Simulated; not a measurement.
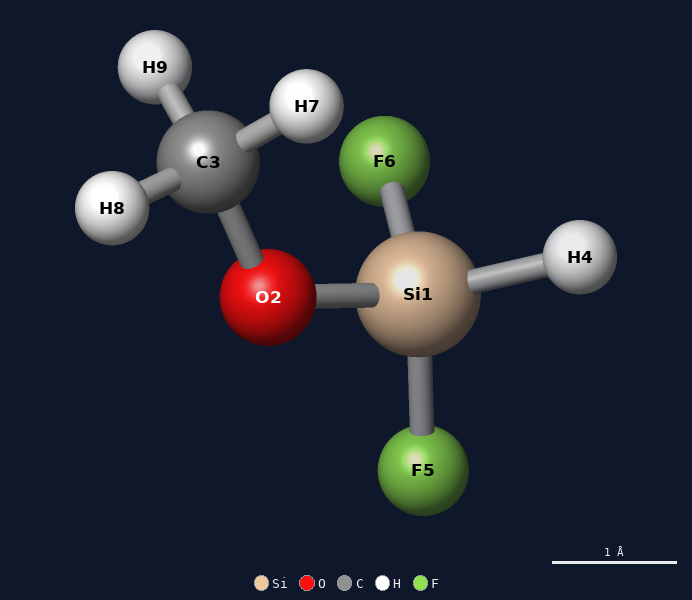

The view is orthographic, and the bar gives the scale. The computed structure is the end point of a PBE0-D4/def2-TZVP optimisation.

Write Cartesian coordinates in Å in the frame of the picture: x to the right, y up, z towards the viewer, origin at the mean of the atomic positions.

```xyz
9
CH4F2OSi
Si   0.81  -0.56  -0.86
O   -0.40  -0.58   0.20
C   -0.88   0.51   0.96
H    2.12  -0.26  -0.26
F    0.86  -1.98  -1.54
F    0.54   0.51  -1.99
H   -0.09   0.96   1.56
H   -1.66   0.14   1.62
H   -1.31   1.27   0.31
```

The PBE0-D4/def2-TZVP run behind this (9 atoms in its input) needed 69 s (wall time) on 4 threads of Arm Neoverse V2. The host was shared with other jobs. The program was a development build.
